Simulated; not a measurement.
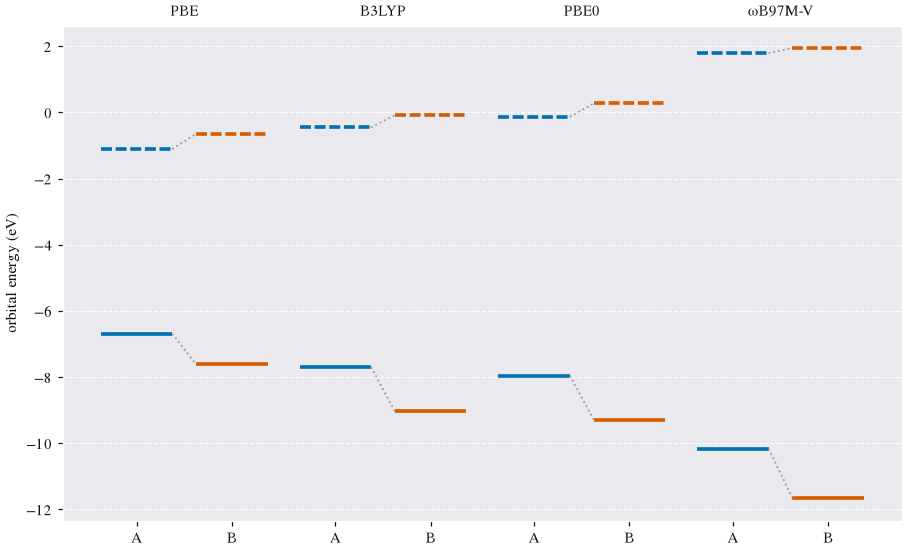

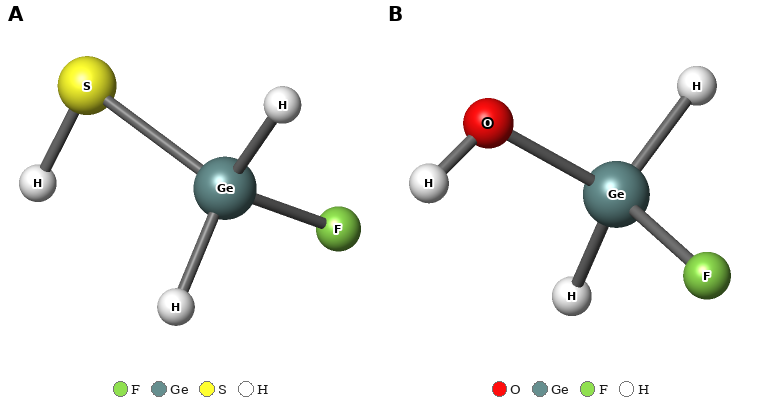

One change: A, GeH₃SF (SMILES [F][GeH2][SH]), becomes B, GeH₃OF (SMILES [OH][GeH2][F]). SH on Ge is replaced by OH. HOMO (solid) and LUMO (dashed) computed in def2-TZVPP at PBE0-D4/def2-TZVP geometries, both minima by their frequencies, gas phase. Empty levels above zero depend strongly on the basis.

What does the change do to HOMO and LUMO?

PBE: the HOMO falls by 0.93 eV, the LUMO rises by 0.46 eV, and the separation goes from 5.58 to 6.97 eV. B3LYP: the HOMO falls by 1.34 eV, the LUMO rises by 0.37 eV, and the separation goes from 7.24 to 8.96 eV. PBE0: the HOMO falls by 1.33 eV, the LUMO rises by 0.40 eV, and the separation goes from 7.83 to 9.56 eV. ωB97M-V: the HOMO falls by 1.49 eV, the LUMO rises by 0.16 eV, and the separation goes from 11.96 to 13.60 eV.

Do the functionals agree on the effect?

They agree on the direction for both levels; the HOMO shift lies between −1.49 and −0.93 eV and the LUMO shift between 0.16 and 0.46 eV, while the separations themselves differ by up to 6.6 eV between functionals.
